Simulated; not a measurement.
# C2H5BS: molecular dynamics (part 2 of 2)

Continued. System: C2H5BS. Method: RKS revPBE/def2-SVP. The geometry comes from this level: PBE0-D4/def2-TZVP.

Geometry of the input (Å):
```
C  -0.3661  1.1156  -0.7936
B  -0.0674  -0.2639  -0.1705
C  0.4966  -1.0383  1.0284
S  -0.1753  -1.9929  -0.4235
H  -0.8264  1.0644  -1.7804
H  -1.0225  1.6868  -0.1282
H  0.5602  1.6958  -0.8670
H  -0.0780  -1.1617  1.9427
H  1.5675  -1.1521  1.1750
```

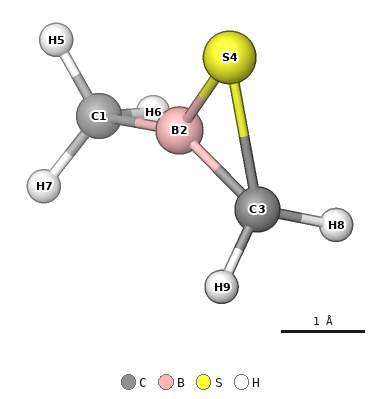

Fig. 1: The geometry at step 13 of the log (ball-and-stick view, seen at a tilt; atoms are numbered from 1 in the order of the input).

### Trajectory as extended XYZ, continued
```
9
Properties=species:S:1:pos:R:3:forces:R:3 step=6 time_fs=6.0 energy=-13658.58894 temperature=292.6
C    -0.3304    1.0984   -0.8149   -0.4592   1.8059   0.5484
B    -0.0689   -0.3113   -0.1449    0.2844   2.7043  -0.7306
C     0.5506   -1.0468    1.0553   -0.9268   0.8241  -0.0773
S    -0.2115   -1.9881   -0.4414    0.2927  -1.5612   0.1181
H    -0.7813    1.0600   -1.8513    0.0233   0.1037   0.7876
H    -0.9681    1.7360   -0.0821   -0.3033  -1.1496  -0.8270
H     0.4120    1.9794   -0.8198    0.3441  -1.5440  -0.2339
H    -0.2036   -1.0255    1.9106    1.4968  -0.3550  -0.2076
H     1.6657   -0.8645    1.0849   -0.7519  -0.8282   0.6224
9
Properties=species:S:1:pos:R:3:forces:R:3 step=7 time_fs=7.0 energy=-13658.57179 temperature=268.1
C    -0.3227    1.0990   -0.8197   -1.0235   1.8465   0.7180
B    -0.0688   -0.3081   -0.1438    0.3634   2.4858  -0.6507
C     0.5579   -1.0481    1.0584   -1.4836   0.9013  -0.3429
S    -0.2177   -1.9881   -0.4454    0.3931  -1.3928   0.2524
H    -0.7721    1.0597   -1.8620    0.0748   0.0957   0.9018
H    -0.9919    1.7361   -0.0781    0.0192  -1.3717  -1.1214
H     0.4008    1.9810   -0.8147    0.5228  -1.3422  -0.2158
H    -0.1925   -1.0134    1.9058    1.3108  -0.3985  -0.0674
H     1.6493   -0.8427    1.1076   -0.1768  -0.8241   0.5260
9
Properties=species:S:1:pos:R:3:forces:R:3 step=8 time_fs=8.0 energy=-13658.60494 temperature=269.2
C    -0.3166    1.1009   -0.8233   -1.6323   1.5045   0.8234
B    -0.0679   -0.3022   -0.1426    0.4255   2.1635  -0.5621
C     0.5642   -1.0489    1.0611   -1.7769   0.9443  -0.7782
S    -0.2232   -1.9875   -0.4494    0.4805  -1.1815   0.3868
H    -0.7640    1.0589   -1.8668    0.0962   0.0777   0.8997
H    -1.0170    1.7285   -0.0816    0.2630  -1.4379  -1.2613
H     0.3935    1.9647   -0.8120    0.8680  -0.8513  -0.1816
H    -0.1685   -1.0062    1.9005    0.9006  -0.4321   0.2568
H     1.6350   -0.8302    1.1344    0.3755  -0.7873   0.4163
9
Properties=species:S:1:pos:R:3:forces:R:3 step=9 time_fs=9.0 energy=-13658.67173 temperature=353.5
C    -0.3126    1.1037   -0.8262   -2.1730   0.7598   0.8526
B    -0.0668   -0.2940   -0.1417    0.4949   1.7240  -0.4434
C     0.5694   -1.0514    1.0632   -1.6279   1.0230  -1.4530
S    -0.2283   -1.9870   -0.4524    0.5476  -0.9377   0.5223
H    -0.7560    1.0557   -1.8653    0.0825   0.0623   0.7373
H    -1.0373    1.7072   -0.0991    0.3193  -1.2889  -1.1709
H     0.3914    1.9352   -0.8076    1.3714  -0.1218  -0.1495
H    -0.1325   -1.0011    1.8956    0.2571  -0.4585   0.8110
H     1.6276   -0.8265    1.1597    0.7281  -0.7620   0.2937
9
Properties=species:S:1:pos:R:3:forces:R:3 step=10 time_fs=10.0 energy=-13658.74957 temperature=388.8
C    -0.3119    1.1071   -0.8288   -2.3282  -0.0362   0.8950
B    -0.0650   -0.2847   -0.1426    0.5615   1.2176  -0.2868
C     0.5734   -1.0549    1.0648   -1.3169   1.1361  -2.1091
S    -0.2332   -1.9863   -0.4547    0.5994  -0.7010   0.6514
H    -0.7453    1.0519   -1.8563   -0.0013   0.0399   0.3248
H    -1.0547    1.6733   -0.1296    0.1916  -0.9340  -0.8634
H     0.4021    1.9018   -0.7998    1.7524   0.5091  -0.1091
H    -0.0958   -0.9956    1.8965   -0.3595  -0.4745   1.3367
H     1.6257   -0.8311    1.1839    0.9010  -0.7570   0.1605
9
Properties=species:S:1:pos:R:3:forces:R:3 step=11 time_fs=11.0 energy=-13658.84298 temperature=508.9
C    -0.3137    1.1103   -0.8308   -1.7429  -0.4689   1.0891
B    -0.0623   -0.2753   -0.1448    0.6174   0.7135  -0.1238
C     0.5758   -1.0574    1.0645   -1.0814   1.2769  -2.3261
S    -0.2376   -1.9858   -0.4568    0.6373  -0.4963   0.7649
H    -0.7306    1.0494   -1.8390   -0.1886  -0.0103  -0.4357
H    -1.0742    1.6296   -0.1679   -0.0942  -0.4175  -0.3787
H     0.4277    1.8743   -0.7881    1.6588   0.6774  -0.0614
H    -0.0656   -0.9897    1.9090   -0.6651  -0.4949   1.4747
H     1.6290   -0.8442    1.2117    0.8587  -0.7798  -0.0030
9
Properties=species:S:1:pos:R:3:forces:R:3 step=12 time_fs=12.0 energy=-13658.92349 temperature=568.0
C    -0.3165    1.1137   -0.8316   -0.5197  -0.6024   1.2001
B    -0.0598   -0.2656   -0.1481    0.6882   0.2010   0.0632
C     0.5767   -1.0585    1.0625   -0.9879   1.4564  -1.9000
S    -0.2411   -1.9854   -0.4591    0.6635  -0.3124   0.8574
H    -0.7155    1.0442   -1.8225   -0.3621  -0.0656  -1.2614
H    -1.0952    1.5793   -0.2097   -0.5746   0.2225   0.2543
H     0.4655    1.8530   -0.7752    1.0957   0.4593  -0.0323
H    -0.0437   -0.9882    1.9361   -0.5587  -0.5341   1.0385
H     1.6385   -0.8656    1.2457    0.5555  -0.8248  -0.2199
9
Properties=species:S:1:pos:R:3:forces:R:3 step=13 time_fs=13.0 energy=-13658.95181 temperature=579.0
C    -0.3186    1.1162   -0.8313    0.7840  -0.4808   0.9312
B    -0.0573   -0.2551   -0.1518    0.7604  -0.3652   0.2693
C     0.5760   -1.0584    1.0602   -0.8930   1.5981  -1.1784
S    -0.2435   -1.9858   -0.4620    0.6811  -0.1138   0.9380
H    -0.7010    1.0376   -1.8195   -0.3494  -0.0934  -1.6194
H    -1.1188    1.5307   -0.2465   -1.0510   0.7887   0.8027
H     0.5115    1.8355   -0.7625    0.2515   0.0751  -0.0254
H    -0.0252   -0.9945    1.9720   -0.3171  -0.5618   0.3523
H     1.6506   -0.8950    1.2814    0.1334  -0.8468  -0.4702
9
Properties=species:S:1:pos:R:3:forces:R:3 step=14 time_fs=14.0 energy=-13658.95446 temperature=624.6
C    -0.3194    1.1186   -0.8309    1.4031  -0.1547   0.5082
B    -0.0539   -0.2443   -0.1547    0.7863  -0.9079   0.4258
C     0.5730   -1.0559    1.0569   -0.6923   1.6000  -0.3701
S    -0.2450   -1.9874   -0.4648    0.6837   0.1093   1.0040
H    -0.6850    1.0299   -1.8335   -0.1328  -0.0576  -1.3533
H    -1.1537    1.4914   -0.2734   -1.0511   1.0077   0.9124
H     0.5562    1.8219   -0.7438   -0.5779  -0.2423  -0.0527
H    -0.0065   -1.0071    2.0105   -0.1120  -0.5472  -0.3472
H     1.6624   -0.9340    1.3133   -0.3070  -0.8072  -0.7271
9
Properties=species:S:1:pos:R:3:forces:R:3 step=15 time_fs=15.0 energy=-13658.94377 temperature=566.5
C    -0.3193    1.1216   -0.8307    1.0626   0.0831   0.0084
B    -0.0503   -0.2353   -0.1572    0.7640  -1.3172   0.5153
C     0.5698   -1.0511    1.0523   -0.5344   1.4119   0.4207
S    -0.2455   -1.9903   -0.4673    0.6717   0.3149   1.0378
H    -0.6709    1.0180   -1.8608    0.1991   0.0459  -0.5888
H    -1.2006    1.4612   -0.2923   -0.4887   0.9299   0.6218
H     0.5898    1.8057   -0.7241   -1.1065  -0.3105  -0.0897
H     0.0088   -1.0275    2.0451    0.0470  -0.4691  -0.9815
H     1.6694   -0.9813    1.3393   -0.6148  -0.6889  -0.9440
9
Properties=species:S:1:pos:R:3:forces:R:3 step=16 time_fs=16.0 energy=-13658.89489 temperature=524.8
C    -0.3180    1.1249   -0.8305    0.2209   0.1375  -0.5251
B    -0.0482   -0.2294   -0.1598    0.7314  -1.5651   0.5365
C     0.5666   -1.0448    1.0470   -0.3324   1.0827   0.9920
S    -0.2449   -1.9938   -0.4699    0.6416   0.4799   1.0464
H    -0.6563    1.0038   -1.8962    0.5036   0.1898   0.3521
H    -1.2513    1.4371   -0.3050    0.3312   0.7568   0.1878
H     0.6110    1.7889   -0.7079   -1.3607  -0.2172  -0.1067
H     0.0230   -1.0514    2.0671    0.0737  -0.3490  -1.3613
H     1.6713   -1.0321    1.3590   -0.8094  -0.5155  -1.1216
9
Properties=species:S:1:pos:R:3:forces:R:3 step=17 time_fs=17.0 energy=-13658.81357 temperature=523.4
C    -0.3153    1.1291   -0.8303   -0.7304  -0.0093  -0.9450
B    -0.0468   -0.2262   -0.1614    0.6607  -1.6330   0.4564
C     0.5622   -1.0366    1.0419   -0.0215   0.6380   1.3132
S    -0.2437   -1.9976   -0.4723    0.5928   0.6137   1.0284
H    -0.6367    0.9897   -1.9330    0.7040   0.3430   1.1789
H    -1.3016    1.4198   -0.3158    1.1602   0.5838  -0.2212
H     0.6210    1.7739   -0.6898   -1.3950  -0.0263  -0.1173
H     0.0348   -1.0768    2.0724   -0.0259  -0.2107  -1.4368
H     1.6685   -1.0856    1.3718   -0.9449  -0.2993  -1.2564
9
Properties=species:S:1:pos:R:3:forces:R:3 step=18 time_fs=18.0 energy=-13658.74990 temperature=519.9
C    -0.3135    1.1334   -0.8316   -1.5572  -0.3721  -1.1645
B    -0.0451   -0.2250   -0.1625    0.5467  -1.5959   0.2994
C     0.5567   -1.0289    1.0374    0.3567   0.1434   1.2806
S    -0.2417   -2.0019   -0.4739    0.5272   0.7334   0.9750
H    -0.6099    0.9774   -1.9620    0.7585   0.4641   1.6814
H    -1.3446    1.4075   -0.3285    1.7782   0.4669  -0.4973
H     0.6178    1.7574   -0.6700   -1.1762   0.2900  -0.1056
H     0.0442   -1.1065    2.0581   -0.2519  -0.0765  -1.1557
H     1.6601   -1.1433    1.3728   -0.9820  -0.0532  -1.3133
9
Properties=species:S:1:pos:R:3:forces:R:3 step=19 time_fs=19.0 energy=-13658.75563 temperature=515.0
C    -0.3145    1.1376   -0.8350   -1.9766  -0.8040  -1.1231
B    -0.0437   -0.2255   -0.1639    0.4195  -1.4882   0.1091
C     0.5506   -1.0225    1.0339    0.8078  -0.2998   0.8395
S    -0.2393   -2.0063   -0.4757    0.4500   0.8328   0.8926
H    -0.5708    0.9722   -1.9753    0.6364   0.5112   1.7595
H    -1.3690    1.4002   -0.3429    2.0303   0.4227  -0.6238
H     0.6045    1.7444   -0.6509   -0.8210   0.6246  -0.0520
H     0.0537   -1.1401    2.0290   -0.6164   0.0094  -0.5163
H     1.6478   -1.2006    1.3589   -0.9300   0.1912  -1.2855
9
Properties=species:S:1:pos:R:3:forces:R:3 step=20 time_fs=20.0 energy=-13658.81685 temperature=615.3
C    -0.3176    1.1418   -0.8394   -1.9738  -1.1909  -0.8853
B    -0.0412   -0.2267   -0.1651    0.2713  -1.3321  -0.1026
C     0.5437   -1.0166    1.0315    1.2402  -0.6654   0.1890
S    -0.2360   -2.0105   -0.4781    0.3654   0.9284   0.7868
H    -0.5228    0.9720   -1.9737    0.4169   0.4916   1.4845
H    -1.3752    1.3984   -0.3644    1.9474   0.4281  -0.6121
H     0.5857    1.7395   -0.6333   -0.4599   0.8946   0.0282
H     0.0571   -1.1753    1.9952   -1.0041   0.0324   0.2750
H     1.6313   -1.2551    1.3315   -0.8034   0.4132  -1.1634
```

### Summary

| quantity | value |
| --- | --- |
| outcome | finished |
| mean temperature over the second half | 539 K |
| trajectory | 20 steps, 20 fs |
| ensemble | nvt_langevin |
| temperature in the input | 1000 K |
| time step | 1 fs |
| potential energy (last step) | −13658.8169 eV |
| SCF solution under orbital rotations (last step) | stable |
| largest force (length of the vector) (last step) | 2.469 eV/Å |
| dipole moment (last step) | 1.50 D |
| hardware | 2 threads of AMD EPYC, 23 GiB of memory available, shared host |
| wall time | 17 s (CPU time 32 s) |
| peak memory | 0.13 GiB |

### Remarks

So short a trajectory is not equilibrated. The logged temperature at the start can lie below the typed one, since it is counted over all degrees of freedom. The mean temperature stays far from the 1000 K of the thermostat over the second half: the run isn't equilibrated.
